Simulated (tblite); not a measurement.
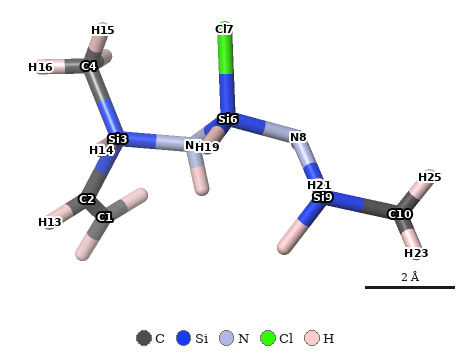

The starting structure (stick view, seen at a tilt; atoms are numbered from 1 in the order of the input). Bond lengths as drawn: Cl–Si 2.04 Å, C–C 1.34 Å, C–H 1.08 to 1.10 Å, C–Si 1.84 to 1.87 Å, H–N 1.01 Å, H–Si 1.47 to 1.49 Å and N–Si 1.68 to 1.69 Å.

Geometry relaxation, with input and output: C4H15ClN2Si3 (part 1 of 2)

System: C4H15ClN2Si3.
Method: GFN2-xTB geometry optimisation, gas phase (tblite 0.8.0).

**Input**
```
{"job": {"xc": "GFN2-xTB", "basis": "xTB", "kind": "relax"}, "charge": 0, "multiplicity": 1}
C     -3.042700    -1.931900     0.190200
C     -2.864100    -0.828700     0.928000
Si    -1.939600     0.689200     0.433200
C     -3.024800     1.772300    -0.632800
N     -0.551600     0.149900    -0.366400
Si     0.718700     1.238000    -0.215600
Cl     0.453100     2.957700    -1.281500
N      1.923700     0.342300    -0.967200
Si     3.011500    -0.359000     0.110200
C      4.323500    -1.282300    -0.781600
H     -2.673500    -2.017300    -0.825400
H     -3.611200    -2.779000     0.585000
H     -3.267700    -0.785200     1.954100
H     -1.566200     1.379500     1.681000
H     -2.560600     2.739500    -0.834000
H     -3.980500     1.970500    -0.114900
H     -3.246800     1.288800    -1.579300
H     -0.272400    -0.717600     0.077800
H      1.013800     1.551600     1.207700
H      1.461600    -0.344600    -1.553600
H      3.606300     0.713900     0.947900
H      2.240100    -1.286900     0.968800
H      5.033000    -1.738000    -0.071200
H      3.899000    -2.083800    -1.408600
H      4.906500    -0.614700    -1.435500
```

The first line tells a small driver script what to run in tblite; the rest is the geometry in Å.

Run on 1 CPU thread, shared host.

Run as:
```bash
OMP_NUM_THREADS=1 python <driver script> task.json out
```

**Output**
```
step      E/eV     max force
  0    -866.69068    2.659
  1    -866.91995    0.722
  2    -866.97518    0.629
  3    -867.01908    0.607
  4    -867.11182    0.821
  5    -867.21672    0.830
  6    -867.29556    0.617
  7    -867.35155    0.437
  8    -867.39279    0.470
  9    -867.43547    0.438
 10    -867.47099    0.484
 11    -867.50049    0.409
 12    -867.52355    0.332
 13    -867.54263    0.400
 14    -867.56170    0.420
 15    -867.58204    0.413
 16    -867.59568    0.312
 17    -867.60393    0.195
 18    -867.61302    0.213
 19    -867.62034    0.171
 20    -867.62544    0.188
 21    -867.62996    0.189
 22    -867.63492    0.185
 23    -867.64169    0.203
 24    -867.64777    0.169
 25    -867.65283    0.157
 26    -867.65651    0.142
 27    -867.65967    0.115
 28    -867.66246    0.139
 29    -867.66530    0.122
 30    -867.66822    0.154
 31    -867.67106    0.168
 32    -867.67349    0.134
 33    -867.67601    0.136
 34    -867.67855    0.102
 35    -867.68135    0.110
 36    -867.68332    0.107
 37    -867.68497    0.091
 38    -867.68639    0.075
 39    -867.68801    0.087
 40    -867.68973    0.105
 41    -867.69134    0.103
 42    -867.69255    0.070
 43    -867.69368    0.079
 44    -867.69480    0.073
 45    -867.69643    0.106
 46    -867.69760    0.157
 47    -867.69911    0.172
 48    -867.70036    0.125
 49    -867.70147    0.097
 50    -867.70220    0.075
 51    -867.70276    0.064
 52    -867.70336    0.085
 53    -867.70398    0.072
 54    -867.70453    0.089
 55    -867.70508    0.047
 56    -867.70570    0.049
 57    -867.70650    0.078
 58    -867.70720    0.073
 59    -867.70795    0.052
 60    -867.70859    0.051
 61    -867.70931    0.062
 62    -867.71007    0.079
 63    -867.71080    0.063
 64    -867.71143    0.056
 65    -867.71197    0.049
 66    -867.71251    0.065
 67    -867.71312    0.066
 68    -867.71380    0.067
 69    -867.71464    0.068
 70    -867.71566    0.076
 71    -867.71667    0.074
 72    -867.71747    0.055
 73    -867.71818    0.071
 74    -867.71901    0.089
 75    -867.72019    0.093
 76    -867.72124    0.069
 77    -867.72190    0.049
 78    -867.72235    0.052
 79    -867.72273    0.051
 80    -867.72306    0.050
 81    -867.72336    0.047
 82    -867.72367    0.050
 83    -867.72408    0.058
 84    -867.72455    0.056
 85    -867.72495    0.041
 86    -867.72520    0.035
 87    -867.72520    0.035
 88    -867.72529    0.032
 89    -867.72552    0.041
 90    -867.72568    0.046
 91    -867.72591    0.055
 92    -867.72611    0.043
 93    -867.72628    0.036
 94    -867.72643    0.034
 95    -867.72662    0.042
 96    -867.72684    0.043
 97    -867.72706    0.042
 98    -867.72729    0.050
 99    -867.72759    0.051
100    -867.72803    0.072
101    -867.72860    0.073
102    -867.72914    0.047
103    -867.72954    0.040
104    -867.72985    0.040
105    -867.73013    0.041
106    -867.73042    0.035
107    -867.73074    0.044
108    -867.73111    0.055
109    -867.73152    0.047
110    -867.73188    0.038
111    -867.73214    0.035
112    -867.73236    0.034
113    -867.73266    0.048
114    -867.73310    0.058
115    -867.73367    0.065
116    -867.73426    0.059
117    -867.73479    0.049
118    -867.73525    0.058
119    -867.73567    0.055
120    -867.73605    0.064
121    -867.73646    0.057
122    -867.73695    0.082
123    -867.73751    0.081
124    -867.73807    0.051
125    -867.73861    0.050
126    -867.73915    0.063
127    -867.73975    0.083
128    -867.74037    0.072
129    -867.74089    0.048
130    -867.74134    0.048
131    -867.74176    0.067
132    -867.74217    0.085
133    -867.74270    0.064
134    -867.74343    0.057
135    -867.74389    0.057
136    -867.74461    0.061
137    -867.74521    0.052
138    -867.74566    0.041
139    -867.74604    0.039
140    -867.74653    0.055
141    -867.74721    0.062
142    -867.74805    0.058
143    -867.74880    0.052
144    -867.74929    0.043
145    -867.74950    0.058
146    -867.74989    0.048
147    -867.75031    0.042
148    -867.75089    0.048
149    -867.75144    0.054
150    -867.75194    0.044
151    -867.75237    0.036
152    -867.75275    0.040
153    -867.75308    0.045
154    -867.75332    0.041
155    -867.75348    0.027
156    -867.75360    0.024
157    -867.75372    0.028
158    -867.75386    0.030
159    -867.75407    0.028
160    -867.75426    0.025
161    -867.75442    0.023
162    -867.75457    0.026
163    -867.75476    0.028
164    -867.75500    0.026
165    -867.75522    0.033
166    -867.75540    0.034
167    -867.75554    0.028
168    -867.75570    0.023
169    -867.75588    0.024
170    -867.75604    0.023
171    -867.75617    0.029
172    -867.75629    0.029
173    -867.75641    0.024
174    -867.75653    0.024
175    -867.75664    0.021
176    -867.75673    0.015
177    -867.75680    0.019
178    -867.75688    0.021
179    -867.75698    0.019
180    -867.75709    0.021
181    -867.75719    0.020
182    -867.75726    0.014
183    -867.75731    0.018
184    -867.75738    0.018
185    -867.75747    0.019
186    -867.75755    0.017
187    -867.75760    0.016
188    -867.75765    0.018
189    -867.75770    0.020
190    -867.75776    0.017
191    -867.75784    0.025
192    -867.75790    0.024
193    -867.75795    0.016
194    -867.75800    0.018
195    -867.75806    0.016
196    -867.75813    0.025
197    -867.75821    0.025
198    -867.75829    0.020
199    -867.75836    0.020
200    -867.75843    0.019
201    -867.75849    0.017
202    -867.75854    0.014
203    -867.75857    0.013
204    -867.75859    0.015
205    -867.75862    0.013
206    -867.75865    0.011
207    -867.75868    0.012
208    -867.75871    0.011
209    -867.75873    0.013
210    -867.75875    0.009
211    -867.75877    0.007
212    -867.75878    0.007
213    -867.75879    0.011
214    -867.75881    0.013
215    -867.75883    0.010
216    -867.75885    0.009
217    -867.75886    0.009
218    -867.75889    0.016
219    -867.75892    0.020
220    -867.75896    0.017
221    -867.75899    0.011
222    -867.75903    0.010
223    -867.75906    0.016
224    -867.75911    0.022
225    -867.75917    0.021
226    -867.75924    0.016
227    -867.75930    0.018
228    -867.75937    0.025
229    -867.75946    0.031
230    -867.75959    0.029
231    -867.75975    0.030
232    -867.75990    0.027
233    -867.76002    0.024
234    -867.76013    0.025
235    -867.76024    0.033
236    -867.76036    0.026
237    -867.76052    0.017
238    -867.76058    0.019
239    -867.76069    0.022
240    -867.76078    0.021
241    -867.76087    0.014
242    -867.76092    0.013
243    -867.76097    0.013
244    -867.76101    0.013
245    -867.76105    0.014
246    -867.76109    0.014
247    -867.76113    0.012
248    -867.76116    0.012
249    -867.76120    0.011
250    -867.76123    0.010
251    -867.76125    0.009
252    -867.76127    0.009
253    -867.76130    0.009
254    -867.76133    0.012
255    -867.76137    0.015
256    -867.76140    0.014
257    -867.76144    0.016
258    -867.76150    0.017
259    -867.76156    0.016
260    -867.76162    0.016
261    -867.76168    0.017
262    -867.76174    0.020
263    -867.76182    0.024
264    -867.76191    0.025
265    -867.76199    0.020
266    -867.76205    0.018
267    -867.76211    0.018
268    -867.76218    0.028
269    -867.76227    0.025
270    -867.76234    0.018
271    -867.76242    0.023
272    -867.76252    0.032
273    -867.76268    0.042
274    -867.76284    0.036
275    -867.76299    0.032
276    -867.76308    0.022
277    -867.76318    0.031
278    -867.76327    0.034
279    -867.76340    0.027
280    -867.76350    0.019
281    -867.76359    0.024
282    -867.76366    0.026
283    -867.76373    0.023
284    -867.76380    0.025
285    -867.76387    0.021
286    -867.76395    0.021
287    -867.76407    0.017
288    -867.76413    0.021
289    -867.76428    0.018
290    -867.76441    0.028
291    -867.76455    0.027
292    -867.76464    0.024
293    -867.76472    0.026
294    -867.76481    0.022
295    -867.76491    0.025
296    -867.76501    0.029
297    -867.76510    0.031
298    -867.76520    0.028
299    -867.76531    0.027
300    -867.76538    0.017
301    -867.76542    0.014
302    -867.76545    0.012
303    -867.76549    0.012
304    -867.76552    0.013
305    -867.76555    0.012
306    -867.76558    0.009
307    -867.76560    0.009
308    -867.76562    0.008
309    -867.76563    0.009
310    -867.76565    0.013
311    -867.76568    0.015
312    -867.76570    0.011
313    -867.76573    0.012
314    -867.76576    0.015
315    -867.76580    0.019
316    -867.76586    0.021
317    -867.76590    0.015
318    -867.76594    0.013
319    -867.76598    0.017
320    -867.76603    0.018
321    -867.76610    0.024
322    -867.76618    0.019
323    -867.76625    0.015
324    -867.76631    0.015
325    -867.76637    0.015
326    -867.76642    0.014
327    -867.76647    0.012
328    -867.76653    0.016
329    -867.76659    0.017
330    -867.76665    0.017
331    -867.76672    0.020
332    -867.76679    0.016
333    -867.76684    0.012
334    -867.76689    0.012
335    -867.76693    0.012
336    -867.76697    0.016
337    -867.76701    0.020
338    -867.76705    0.023
339    -867.76708    0.020
340    -867.76712    0.013
341    -867.76715    0.011
342    -867.76718    0.012
343    -867.76720    0.013
344    -867.76723    0.015
345    -867.76726    0.011
346    -867.76729    0.012
347    -867.76732    0.011
348    -867.76734    0.013
349    -867.76736    0.011
350    -867.76738    0.007
351    -867.76739    0.010
352    -867.76741    0.009
353    -867.76743    0.013
354    -867.76745    0.012
355    -867.76747    0.011
356    -867.76748    0.009
357    -867.76748    0.006
358    -867.76748    0.004
```

**Trajectory as extended XYZ (Å, eV, eV/Å), 9 of the 12 frames kept, from step=0 to step=358**
```
25
Properties=species:S:1:pos:R:3:forces:R:3 step=0 energy=-866.69068
C    -3.0427   -1.9319    0.1902   -0.2690   0.4220   0.7250
C    -2.8641   -0.8287    0.9280   -0.5900  -1.3270   0.3400
Si   -1.9396    0.6892    0.4332   -1.4660   0.7720   0.9370
C    -3.0248    1.7723   -0.6328   -0.5370   0.6310  -0.0270
N    -0.5516    0.1499   -0.3664   -0.1910  -1.1340  -0.1250
Si    0.7187    1.2380   -0.2156    0.2790   2.6090   0.4320
Cl    0.4531    2.9577   -1.2815    0.0160  -0.6590   0.4650
N     1.9237    0.3423   -0.9672    0.4120  -0.3240  -1.3800
Si    3.0115   -0.3590    0.1102    0.5770  -0.0540   1.7650
C     4.3235   -1.2823   -0.7816    1.1690  -0.7790  -0.8190
H    -2.6735   -2.0173   -0.8254   -0.0400   0.0450   0.2890
H    -3.6112   -2.7790    0.5850    0.2720   0.2620  -0.2860
H    -3.2677   -0.7852    1.9541    0.0540  -0.2810  -0.6500
H    -1.5662    1.3795    1.6810   -0.1100   0.1060   0.0730
H    -2.5606    2.7395   -0.8340   -0.0810  -0.1860  -0.0610
H    -3.9805    1.9705   -0.1149    0.4840  -0.1250  -0.3220
H    -3.2468    1.2888   -1.5793   -0.0290   0.0880  -0.0070
H    -0.2724   -0.7176    0.0778   -0.0250  -0.1660  -0.4700
H     1.0138    1.5516    1.2077   -0.0320   0.1470  -0.5720
H     1.4616   -0.3446   -1.5536    0.4240   0.1120  -0.3060
H     3.6063    0.7139    0.9479   -0.1960  -0.2520  -0.2510
H     2.2401   -1.2869    0.9688    0.1810  -0.0390   0.1600
H     5.0330   -1.7380   -0.0712   -0.4010   0.1750  -0.4150
H     3.8990   -2.0838   -1.4086    0.3430   0.3310   0.2740
H     4.9065   -0.6147   -1.4355   -0.2450  -0.3700   0.2330
25
Properties=species:S:1:pos:R:3:forces:R:3 step=32 energy=-867.67349
C    -3.1204   -1.9547    0.2398   -0.0400   0.0240  -0.0080
C    -3.0891   -0.8946    1.0313    0.0110  -0.0240   0.0040
Si   -2.2352    0.7443    0.6507    0.0230   0.0410  -0.0930
C    -3.1629    1.8211   -0.6118   -0.0290  -0.0030  -0.0460
N    -0.6761    0.3157   -0.0024    0.0460  -0.0560  -0.0260
Si    0.7335    1.2752   -0.2238   -0.0060   0.0190   0.0030
Cl    0.3779    2.6761   -1.6243    0.0020   0.0100   0.0200
N     2.0383    0.2970   -0.7830    0.0240  -0.0310   0.0040
Si    3.2179   -0.4626    0.2285    0.0940  -0.0960   0.0020
C     4.4675   -1.3819   -0.8572    0.0400  -0.0440  -0.0390
H    -2.6706   -1.9465   -0.7408    0.0070  -0.0240   0.0150
H    -3.6090   -2.8735    0.5284    0.0070  -0.0220  -0.0510
H    -3.5711   -0.9752    1.9964   -0.0440   0.0180   0.0190
H    -2.0253    1.4613    1.9116    0.0300   0.0800   0.0700
H    -2.5944    2.7156   -0.8544    0.0070  -0.0400   0.0520
H    -4.1410    2.1349   -0.2578    0.0300  -0.0190   0.0330
H    -3.3110    1.2778   -1.5417   -0.0210  -0.0080  -0.0130
H    -0.5711   -0.6547   -0.2476    0.0160  -0.0230   0.0470
H     1.1313    1.9128    1.0239   -0.0310   0.0330  -0.0700
H     2.1191    0.1466   -1.7761   -0.0130   0.0560   0.0530
H     3.9140    0.5547    1.0247   -0.0330   0.0260   0.0020
H     2.5491   -1.4198    1.1191   -0.0440   0.0070   0.0310
H     5.2066   -1.8687   -0.2292    0.0140   0.0290   0.0240
H     4.0094   -2.1600   -1.4595   -0.0710   0.0190  -0.0280
H     5.0018   -0.7165   -1.5284   -0.0210   0.0260  -0.0040
```

The GFN2-xTB geometry optimisation behind this (25 atoms in its input) took 4.4 s of wall time on one thread of Arm Neoverse V2. The machine was shared, so the time is rough.
